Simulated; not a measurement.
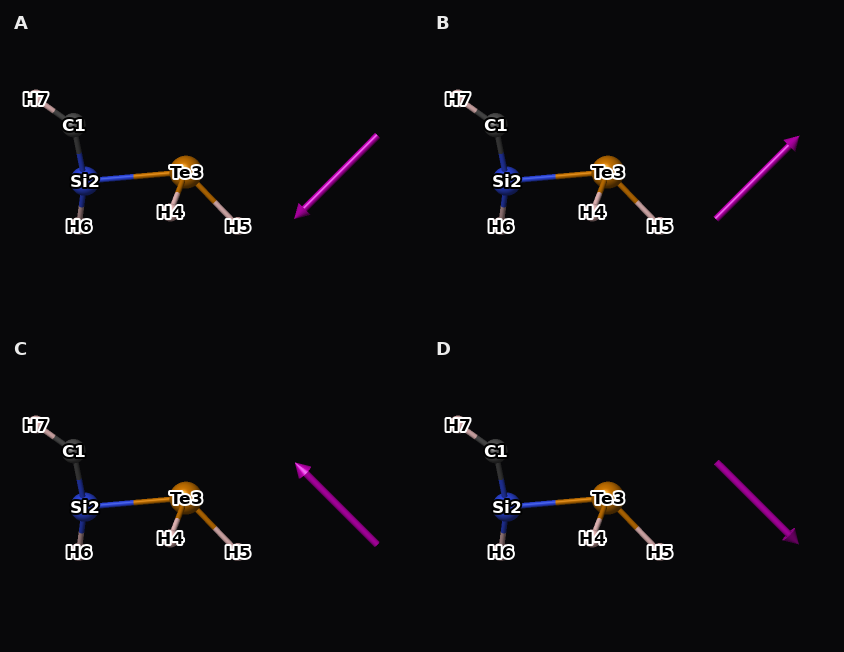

The same molecule four times, each with an arrow. Computed geometry: PBE-D4/def2-SVP optimisation. No frequency run is at hand to confirm it as a minimum. Method: RKS PBE-D4/def2-SVP, core potentials on Te.

Which arrow points along the dipole moment, from the negative to the positive end?

D. The dipole moment is 2.01 D; it points from the side of H7 to the side of H5 (the outermost atoms at the two ends).

Cost: the run behind this (7 atoms in its input) took 18 s of wall time on 2 threads of Intel Xeon Platinum 8581C. The host was shared, and the program was a development build.
